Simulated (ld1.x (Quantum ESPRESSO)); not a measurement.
# Pseudopotential generation for hafnium: TM, PBE

Aim: build the potential from the settings below, then test how well it stands in for the atom: other configurations, scattering, ghost states and the plane-wave cutoff that it needs.

The numbers are computed with ld1.x (Quantum ESPRESSO) 7.5 (PBE, scalar-relativistic, spin-unpolarised reference atom).

### 1 The design

Typed settings, in words:

```
element                 : hafnium (Hf, Z = 72)
type                    : norm-conserving Troullier–Martins (Kleinman–Bylander form)
frozen core             : [Xe] 4f14
valence charge          : 4
reference configuration : 5d2 6s0 6p0 (charge +2)
partial waves           : 6s (bound, empty): rc 1.10 bohr; 6p (bound, empty): rc 3.00 bohr; 5d (bound): rc 1.95 bohr
local potential         : all-electron potential smoothed inside 2.80 bohr (lloc = -1)
core correction         : a·sin(br)/r model core, default radius (core density twice the valence density)
```

The nodes and maxima of the atom's own shells, from an earlier all-electron run, set the scale for the radii.

All-electron outer shells of the reference configuration (PBE, scalar-relativistic, ld1.x):

| shell | level (eV) | outermost node (bohr) | outermost maximum (bohr) |
| --- | --- | --- | --- |
| 4f | -31.91 | – | 0.45 |
| 6s | -17.50 | 1.36 | 2.68 |
| 5d | -16.70 | 0.67 | 1.65 |
| 6p | -12.02 | 1.62 | 3.36 |
| 5f | -4.35 | 1.05 | 5.53 |

### 2 The generation run

The input, Hf.in:

```
 &input
   title='Hf', zed=72., rel=1, dft='PBE', iswitch=3,
   config='[Xe] 4f14 5d2 6s0 6p0',
   nld=3, rlderiv=3.25, eminld=-3.0, emaxld=5.0, deld=0.02
 /
 &inputp
   pseudotype=2, tm=.true., lloc=-1, rcloc=2.80,
   nlcc=.true.,
   file_pseudopw='Hf.UPF', file_wfcaegen='ae.wfc', file_wfcncgen='nc.wfc', file_beta='beta', file_chi='chi'
 /
3
6S  1  0   0.00   0.00  1.10  1.10  0.0
6P  2  1   0.00   0.00  3.00  3.00  0.0
5D  3  2   2.00   0.00  1.95  1.95  0.0
 &test
   configts(1)='5d2 6s0 6p0'
 /
```

Run with:

```sh
ld1.x < Hf.in > Hf.out
```

What the program wrote to Hf.out (without the banner and most projector matrices):

```text
     Program LD1 v.7.5
     --------------------------- All-electron run ----------------------------

     Hf
     scalar relativistic calculation

     atomic number is 72.00
     dft =PBE   lsd =0 sic =0 latt =0  beta=0.20 tr2=1.0E-14
     Exchange-correlation= PBE
                           (   1   4   3   4   0   0   0)
     mesh =1271 r(mesh) =  99.31870 a.u. xmin = -7.00 dx = 0.01250
     1 Ry =  13.60569312 eV, c = 137.03599908

     n l     nl                  e(Ry)          e(Ha)          e(eV)
     1 0     1S 1( 2.00)     -4799.7287     -2399.8643    -65303.6354
     2 0     2S 1( 2.00)      -821.7558      -410.8779    -11180.5569
     2 1     2P 1( 6.00)      -721.6263      -360.8131     -9818.2258
     3 0     3S 1( 2.00)      -188.0958       -94.0479     -2559.1733
     3 1     3P 1( 6.00)      -158.1875       -79.0937     -2152.2499
     4 0     4S 1( 2.00)       -38.7809       -19.3904      -527.6408
     4 1     4P 1( 6.00)       -28.9710       -14.4855      -394.1699
     3 2     3D 1(10.00)      -122.8118       -61.4059     -1670.9397
     5 0     5S 1( 2.00)        -6.0330        -3.0165       -82.0825
     5 1     5P 1( 6.00)        -3.7209        -1.8604       -50.6249
     4 2     4D 1(10.00)       -16.2989        -8.1494      -221.7578
     4 3     4F 1(14.00)        -2.3453        -1.1727       -31.9098
     5 2     5D 1( 2.00)        -1.2277        -0.6139       -16.7042
     6 0     6S 1( 0.00)        -1.2863        -0.6431       -17.5005
     6 1     6P 1( 0.00)        -0.8833        -0.4416       -12.0175

     final scf error:  9.8E-15 reached in  32 iterations

     Etot =  -30154.814543 Ry,  -15077.407272 Ha, -410277.152853 eV

     Ekin =   33044.944289 Ry,   16522.472144 Ha,  449599.371258 eV
     Encl =  -74319.241712 Ry,  -37159.620856 Ha,-1011164.795861 eV
     Eh   =   11733.957516 Ry,    5866.978758 Ha,  159648.625077 eV
     Exc  =    -614.474636 Ry,    -307.237318 Ha,   -8360.353327 eV

     normalization and overlap integrals

     s(1S/1S) =  1.000000  <r> =   0.0190  <r2> =    0.0005  r(max) =   0.0120
     s(2S/2S) =  1.000000  <r> =   0.0804  <r2> =    0.0076  r(max) =   0.0679
     s(2P/2P) =  1.000000  <r> =   0.0717  <r2> =    0.0063  r(max) =   0.0556
     s(3S/3S) =  1.000000  <r> =   0.2086  <r2> =    0.0498  r(max) =   0.1917
     s(3P/3P) =  1.000000  <r> =   0.2085  <r2> =    0.0504  r(max) =   0.1893
     s(4S/4S) =  1.000000  <r> =   0.4682  <r2> =    0.2475  r(max) =   0.4375
     s(4P/4P) =  1.000000  <r> =   0.4976  <r2> =    0.2818  r(max) =   0.4599
     s(3D/3D) =  1.000000  <r> =   0.1890  <r2> =    0.0419  r(max) =   0.1550
     s(5S/5S) =  1.000000  <r> =   1.1348  <r2> =    1.4489  r(max) =   1.0109
     s(5P/5P) =  1.000000  <r> =   1.3380  <r2> =    2.0332  r(max) =   1.1599
     s(4D/4D) =  1.000000  <r> =   0.5351  <r2> =    0.3323  r(max) =   0.4716
     s(4F/4F) =  1.000000  <r> =   0.6764  <r2> =    0.5923  r(max) =   0.4542
     s(5D/5D) =  1.000000  <r> =   2.1161  <r2> =    5.2847  r(max) =   1.6460
     s(6S/6S) =  1.000000  <r> =   3.0040  <r2> =   10.1069  r(max) =   2.6800
     s(6P/6P) =  1.000000  <r> =   3.7602  <r2> =   15.8319  r(max) =   3.3563

     ------------------------ End of All-electron run ------------------------

     --------------------- Generating NC pseudopotential ---------------------

      Generating local potential from pseudized AE potential:
      Matching radius rcloc =   2.8000

      Local pseudo, rcloc= 2.782 Estimated cut-off energy=     2.96 Ry

      Computing core charge for nlcc:

       r > 2.04 : true rho core
       r < 2.04 : rho core = a sin(br)/r    a=   2.25  b=   1.34

      Integrated core pseudo-charge :   4.28

      Wfc   6S  rcut= 1.103  Using Troullier-Martins method

      Wfc   6P  rcut= 2.999  Using Troullier-Martins method

      Wfc   5D  rcut= 1.961  Using Troullier-Martins method

     ------------------- End of pseudopotential generation -------------------

     [... the all-electron block is printed once more ...]


     Computing logarithmic derivative in   3.25308

       Warning: n=1, l=0 expected 0 nodes, found 1
       Setting wfc to zero for this iteration
       (This warning will only be printed once per wavefunction)

     Computing logarithmic derivative in   3.25308
     Computing the partial wave expansion
     R is outside the sphere for l=    0 j= 0.00
     R is outside the sphere for l=    1 j= 0.00
     R is outside the sphere for l=    2 j= 0.00

     ---------------------- Testing the pseudopotential ----------------------

     Hf
     scalar relativistic calculation

     atomic number is 72.00   valence charge is  4.00
     dft =PBE   lsd =0 sic =0 latt =0  beta=0.20 tr2=1.0E-14
     mesh =1271 r(mesh) =  99.31870 xmin = -7.00 dx = 0.01250

     n l     nl             e AE (Ry)        e PS (Ry)    De AE-PS (Ry)
     3 2     5D   1( 2.00)       -1.22774       -1.22774       -0.00000
     1 0     6S   1( 0.00)       -1.28626       -1.28626        0.00000
     2 1     6P   1( 0.00)       -0.88327       -0.88327       -0.00000

     eps = 4.0E-18  iter =  4

     Etot =  -30154.814543 Ry,  -15077.407272 Ha, -410277.152853 eV
     Etotps =    -7.490429 Ry,      -3.745214 Ha,    -101.912474 eV

     Ekin =       5.607359 Ry,       2.803679 Ha,      76.292002 eV
     Encl =      -7.966552 Ry,      -3.983276 Ha,    -108.390464 eV
     Ehrt =       1.712604 Ry,       0.856302 Ha,      23.301161 eV
     Ecxc =      -5.022805 Ry,      -2.511403 Ha,     -68.338750 eV
     (Ecc =      -3.412987 Ry,      -1.706494 Ha,     -46.436057 eV)
     Epseu=      -1.821033 Ry,      -0.910517 Ha,     -24.776423 eV

     ---------------------- End of pseudopotential test ----------------------
```

It took 3.3 s on 1 thread of AMD EPYC 9R14, shared host. This counts the later configuration tests of the new file too.

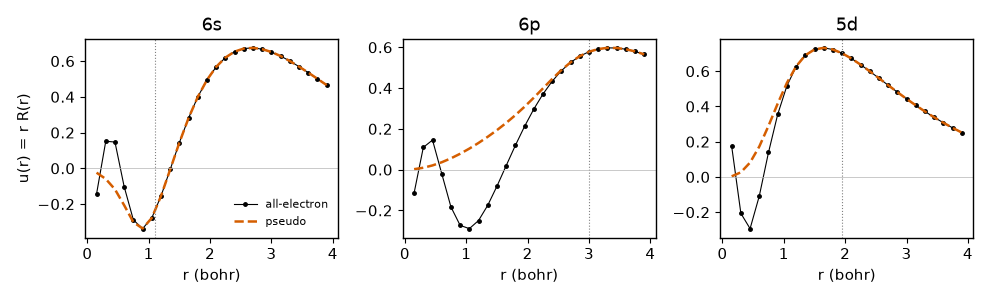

All-electron and pseudo partial waves (6s, 6p, 5d), with the matching radii dotted. The curves join 26 sampled radii, too few to resolve the innermost nodes.

(Continued in part 2 of 2.)
